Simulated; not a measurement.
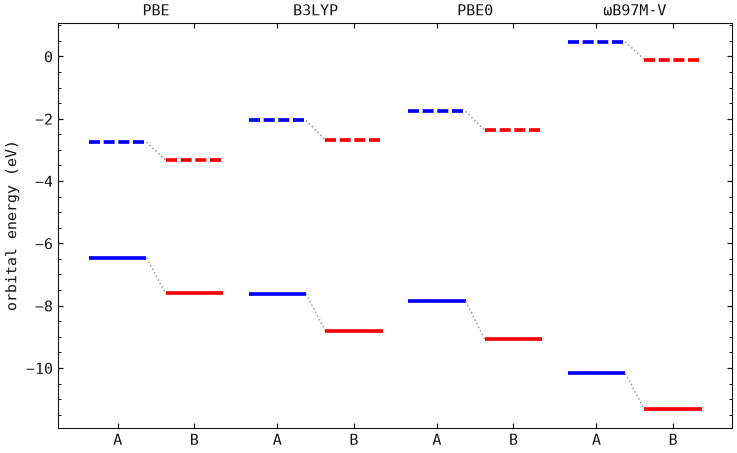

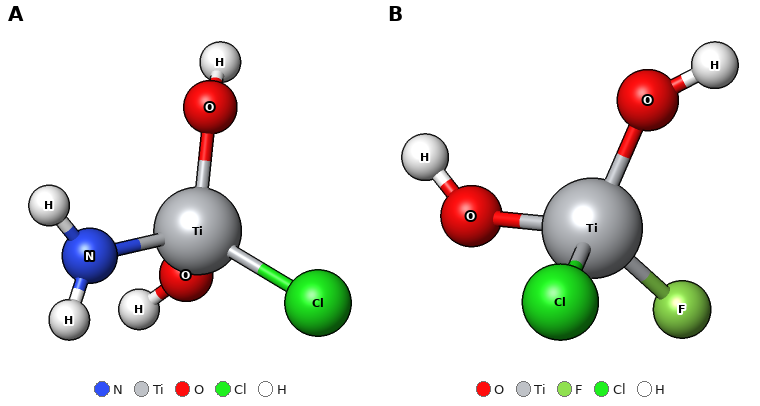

One change: A, TiNH₄O₂Cl (SMILES [NH2][Ti]([OH])([OH])[Cl]), becomes B, TiH₂O₂ClF (SMILES [OH][Ti]([OH])([F])[Cl]). NH₂ on Ti is replaced by F. HOMO (solid) and LUMO (dashed) computed in def2-TZVPP at PBE0-D4/def2-TZVP geometries, both minima by their frequencies, gas phase. Empty levels above zero depend strongly on the basis.

### What does the change do to HOMO and LUMO?

PBE: the HOMO falls by 1.14 eV, the LUMO falls by 0.57 eV, and the separation goes from 3.71 to 4.28 eV. B3LYP: the HOMO falls by 1.19 eV, the LUMO falls by 0.61 eV, and the separation goes from 5.56 to 6.14 eV. PBE0: the HOMO falls by 1.22 eV, the LUMO falls by 0.61 eV, and the separation goes from 6.10 to 6.71 eV. ωB97M-V: the HOMO falls by 1.16 eV, the LUMO falls by 0.57 eV, and the separation goes from 10.64 to 11.23 eV.

### Do the functionals agree on the effect?

They agree on the direction for both levels; the HOMO shift lies between −1.22 and −1.14 eV and the LUMO shift between −0.61 and −0.57 eV, while the separations themselves differ by up to 6.9 eV between functionals.
